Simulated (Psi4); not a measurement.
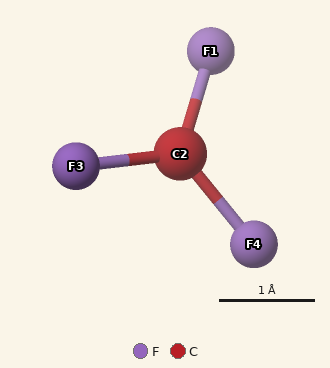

*The structure as given in the input (ball-and-stick view, seen at a tilt; atoms are numbered from 1 in the order of the input).*

## CF$_{3}$ (charge +1): single-point calculation

The run: single-point calculation of CF$_{3}$, charge +1, SMILES F[C+](F)F. Method and program: HF/def2-TZVP, RHF (Psi4 1.11).

The geometry comes from this level: PBE0-D4/def2-TZVP.

### Input (cf3.py)
```python
import psi4

psi4.set_memory(1600000000)
psi4.set_num_threads(1)
psi4.set_output_file('psi4.out', False)

geom = psi4.geometry("""
1 1
F      0.698600    -0.114600     1.005400
C      0.000000     0.000000     0.000000
F     -0.609500    -0.973400    -0.439400
F     -0.089000     1.088000    -0.566000
symmetry c1
""")

psi4.set_options({
    'basis': 'def2-TZVP',
    'scf_type': 'df',
    'guess': 'sapgau',
})

e_tot, wfn = psi4.energy("scf", molecule=geom, return_wfn=True)
print(f'total energy {e_tot:.8f} hartree = {e_tot * 27.211386:.5f} eV')
for k, v in sorted(psi4.core.scalar_variables().items()):
    print(f'{k:45s} {v:18.10f}')
```

Hardware: 1 thread of AMD EPYC (Zen 3), 64 GiB of memory available, shared host.

Command:
```bash
python cf3.py
```

### The program's output
```
Psi4 1.11 release

   => Loading Basis Set <=

    Name: DEF2-TZVP
    Role: ORBITAL
    Keyword: BASIS

         ---------------------------------------------------------
                                   SCF
                              RHF Reference
                        1 Threads,   1525 MiB Core
         ---------------------------------------------------------

  ==> Geometry <==

    Molecular point group: c1
    Full point group: C1

    Geometry (in Angstrom), charge = 1, multiplicity = 1:

       Center              X                  Y                   Z               Mass
    ------------   -----------------  -----------------  -----------------  -----------------
         F            0.698572464171    -0.114600000000     1.005400000000    18.998403162730
         C           -0.000027535829    -0.000000000000     0.000000000000    12.000000000000
         F           -0.609527535829    -0.973400000000    -0.439400000000    18.998403162730
         F           -0.089027535829     1.088000000000    -0.566000000000    18.998403162730

  Running in c1 symmetry.

  Rotational constants: A =      0.39125  B =      0.39120  C =      0.19561 [cm^-1]
  Rotational constants: A =  11729.33360  B =  11727.96025  C =   5864.32344 [MHz]
  Nuclear repulsion =  130.092792016670501

  Charge       = 1
  Multiplicity = 1
  Electrons    = 32
  Nalpha       = 16
  Nbeta        = 16

  ==> Algorithm <==

  SCF Algorithm Type is DF.
  DIIS enabled.
  MOM disabled.
  Fractional occupation disabled.
  Guess Type is SAPGAU.
  Energy threshold   = 1.00e-06
  Density threshold  = 1.00e-06
  Integral threshold = 1.00e-12

  ==> Primary Basis <==

  Basis Set: DEF2-TZVP
    Blend: DEF2-TZVP
    Number of shells: 44
    Number of basis functions: 124
    Number of Cartesian functions: 144
    Spherical Harmonics?: true
    Max angular momentum: 3

   => Loading Basis Set <=

    Name: (DEF2-TZVP AUX)
    Role: JKFIT
    Keyword: DF_BASIS_SCF

   => Loading Basis Set <=

    Name: SAP_HELFEM_LARGE
    Role: ORBITAL
    Keyword: SAPGAU_BASIS

  ==> Integral Setup <==

  DFHelper Memory: AOs need 0.039 GiB; user supplied 1.118 GiB.
  SCF_SUBTYPE=INCORE selected. In-core MEM_DF algorithm will be used.
  Using in-core AOs.

  ==> MemDFJK: Density-Fitted J/K Matrices <==

    J tasked:                   Yes
    K tasked:                   Yes
    wK tasked:                   No
    Memory [MiB]:              1144
    Algorithm:                 Core
    Schwarz Cutoff:           1E-12
    Mask sparsity (%):       1.2097
    Fitting Condition:        1E-10

   => Auxiliary Basis Set <=

  Basis Set: (DEF2-TZVP AUX)
    Blend: DEF2-UNIVERSAL-JKFIT
    Number of shells: 100
    Number of basis functions: 306
    Number of Cartesian functions: 368
    Spherical Harmonics?: true
    Max angular momentum: 4

  Minimum eigenvalue in the overlap matrix is 1.1937046154E-03.
  Reciprocal condition number of the overlap matrix is 2.1084058125E-04.
    Using symmetric orthogonalization.

  ==> Pre-Iterations <==

   -------------------------------------------------------
    Irrep   Nso     Nmo     Nalpha   Nbeta   Ndocc  Nsocc
   -------------------------------------------------------
     A        124     124      16      16      16       0
   -------------------------------------------------------
    Total     124     124      16      16      16       0
   -------------------------------------------------------

  ==> Iterations <==

                           Total Energy        Delta E     RMS |[F,P]|

   @DF-RHF iter   1:  -335.82403467917618   -3.35824e+02   6.87967e-03 ADIIS/DIIS
   @DF-RHF iter   2:  -335.95007334865312   -1.26039e-01   1.65870e-03 ADIIS/DIIS
   @DF-RHF iter   3:  -335.96112935646005   -1.10560e-02   5.16998e-04 ADIIS/DIIS
   @DF-RHF iter   4:  -335.96259490421710   -1.46555e-03   1.79580e-04 ADIIS/DIIS
   @DF-RHF iter   5:  -335.96275727424302   -1.62370e-04   3.62704e-05 DIIS
   @DF-RHF iter   6:  -335.96277847621224   -2.12020e-05   8.10455e-06 DIIS
   @DF-RHF iter   7:  -335.96277964610942   -1.16990e-06   1.47078e-06 DIIS
   @DF-RHF iter   8:  -335.96277967676093   -3.06515e-08   1.70721e-07 DIIS
  Energy and wave function converged.

  ==> Post-Iterations <==

    Orbital Energies [Eh]
    ---------------------

    Doubly Occupied:

       1A    -26.737225     2A    -26.737223     3A    -26.737178
       4A    -11.944029     5A     -2.158565     6A     -2.058255
       7A     -2.058251     8A     -1.326726     9A     -1.240374
      10A     -1.240369    11A     -1.185883    12A     -1.073873
      13A     -1.073866    14A     -1.049001    15A     -1.048998
      16A     -1.028944

    Virtual:

      17A     -0.199349    18A     -0.096594    19A      0.041704
      20A      0.044400    21A      0.044406    22A      0.149995
      23A      0.258761    24A      0.258777    25A      0.342074
      26A      0.399426    27A      0.399450    28A      0.453167
      29A      0.453174    30A      0.560430    31A      0.560455
      32A      0.585660    33A      0.628994    34A      0.636256
      35A      0.647049    36A      0.647064    37A      0.833758
      38A      0.843383    39A      0.843384    40A      1.128301
      41A      1.128303    42A      1.242619    43A      1.359240
      44A      1.564012    45A      1.564024    46A      1.779221
      47A      1.779256    48A      1.886993    49A      2.076641
      50A      2.135569    51A      2.135608    52A      2.191599
      53A      2.201863    54A      2.322331    55A      2.322338
      56A      2.392010    57A      2.392047    58A      2.415379
      59A      2.715684    60A      2.715701    61A      2.846651
      62A      2.846664    63A      2.880316    64A      3.107902
      65A      3.107915    66A      3.147916    67A      3.208446
      68A      3.208458    69A      3.254188    70A      3.346702
      71A      3.346725    72A      3.742895    73A      3.779797
      74A      3.812063    75A      3.812195    76A      3.851277
      77A      3.851324    78A      3.942448    79A      3.942465
      80A      4.056995    81A      4.338407    82A      4.940099
      83A      5.132774    84A      5.132803    85A      6.929621
      86A      6.982023    87A      6.982027    88A      6.982510
      89A      6.985478    90A      6.988684    91A      6.988690
      92A      7.085598    93A      7.085625    94A      7.186951
      95A      7.186994    96A      7.264752    97A      7.321748
      98A      7.321788    99A      7.344527   100A      7.711343
     101A      7.711387   102A      7.830533   103A      7.830565
     104A      7.851511   105A      8.462852   106A      8.483226
     107A      8.593206   108A      8.593245   109A      8.635212
     110A      8.635228   111A      8.663721   112A      9.022271
     113A      9.073303   114A      9.073305   115A      9.173078
     116A      9.173089   117A      9.305458   118A      9.305480
     119A      9.305538   120A      9.565955   121A     24.394327
     122A     58.399637   123A     58.574744   124A     58.574775

    Final Occupation by Irrep:
              A
    DOCC [    16 ]
    NA   [    16 ]
    NB   [    16 ]

  @DF-RHF Final Energy:  -335.96277967676093

   => Energetics <=

    Nuclear Repulsion Energy =            130.0927920166705007
    One-Electron Energy =                -714.7136335667453295
    Two-Electron Energy =                 248.6580618733138976
    Total Energy =                       -335.9627796767609311

Computation Completed

Properties will be evaluated at   0.000000,   0.000000,   0.000000 [a0]

Properties computed using the SCF density matrix

 Multipole Moments:

 ------------------------------------------------------------------------------------
     Multipole            Electronic (a.u.)      Nuclear  (a.u.)        Total (a.u.)
 ------------------------------------------------------------------------------------

 L = 1.  Multiply by 2.5417464519 to convert [e a0] to [Debye]
 Dipole X            :         -0.0000451           -0.0000164           -0.0000615
 Dipole Y            :          0.0000116            0.0000000            0.0000116
 Dipole Z            :          0.0000022            0.0000000            0.0000022
 Magnitude           :                                                    0.0000627

 ------------------------------------------------------------------------------------

	total time  =          1 seconds =       0.02 minutes
```

### Standard output
```
total energy -335.96277968 hartree = -9142.01288 eV
CURRENT ENERGY                                   -335.9627796768
CURRENT REFERENCE ENERGY                         -335.9627796768
DD SOLVATION ENERGY                                 0.0000000000
HF KINETIC ENERGY                                 335.6620740817
HF POTENTIAL ENERGY                              -671.6248537585
HF TOTAL ENERGY                                  -335.9627796768
HF VIRIAL RATIO                                     2.0008958581
NUCLEAR REPULSION ENERGY                          130.0927920167
ONE-ELECTRON ENERGY                              -714.7136335667
PCM POLARIZATION ENERGY                             0.0000000000
PE ENERGY                                           0.0000000000
SCF ITERATION ENERGY                             -335.9627796768
SCF ITERATIONS                                      8.0000000000
SCF TOTAL ENERGY                                 -335.9627796768
TWO-ELECTRON ENERGY                               248.6580618733
```

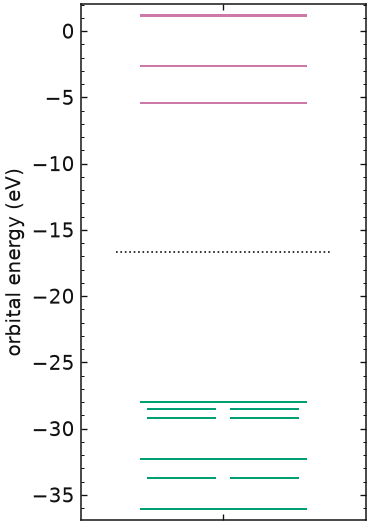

*Orbital energies near the frontier; the dotted line parts filled from empty levels, and levels within 0.02 eV of each other stand side by side.*

Highest filled −28.00 eV, lowest empty −5.42 eV, 22.58 eV apart.

### Results in brief

```csv
quantity,value
outcome,converged
total energy,−335.962780 hartree
basis functions,124
HOMO,−28.00 eV
LUMO,−5.42 eV
wall time,3 s
peak memory,0.22 GiB
```
